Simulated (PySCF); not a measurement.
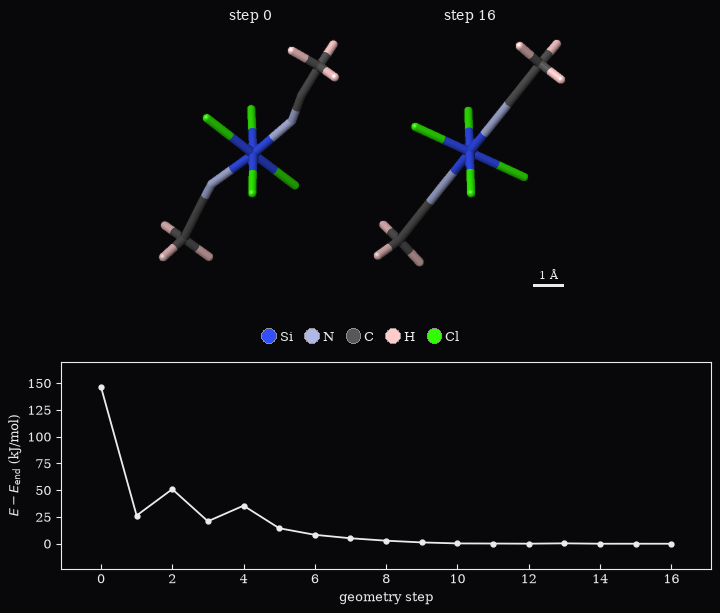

First and last geometry of a relaxation of C4H6Cl4N2Si, with the history of the run. The picture is a stick view, seen from a free direction.

The start comes from GFN2-xTB. Its atoms were then displaced at random by about 0.03 Å.

Theory: PBE0-D3(BJ)/def2-SVP geometry optimisation, gas phase (PySCF 2.14.0, density-fitted response routines). 

> What do the curves and the structures tell?

It converged. The largest move after the best rigid fit is that of a Cl atom, 0.53 Å. Largest moves by element: Cl 0.53 Å, N 0.46 Å, H 0.40 Å, C 0.23 Å, Si 0.11 Å. Near-neighbour distances that change, for instance: Cl–Si 2.041 → 2.160 Å, Cl–Si 2.267 → 2.159 Å, C–N 1.063 → 1.148 Å, C–H 1.022 → 1.099 Å. Bond angles that change, for instance: Si–N–C 153.3° → 179.7°, Si–N–C 156.9° → 179.8°, N–C–C 170.6° → 179.9°. After 16 geometry steps the energy has fallen by 146.6 kJ/mol.

Run time: the PBE0-D3(BJ)/def2-SVP geometry optimisation behind this (17 atoms in its input) took 4.3 min of wall time on 2 threads of Intel Xeon Platinum 8488C, with a peak memory of 1.2 GiB. The host was shared with other jobs, which can slow a run.
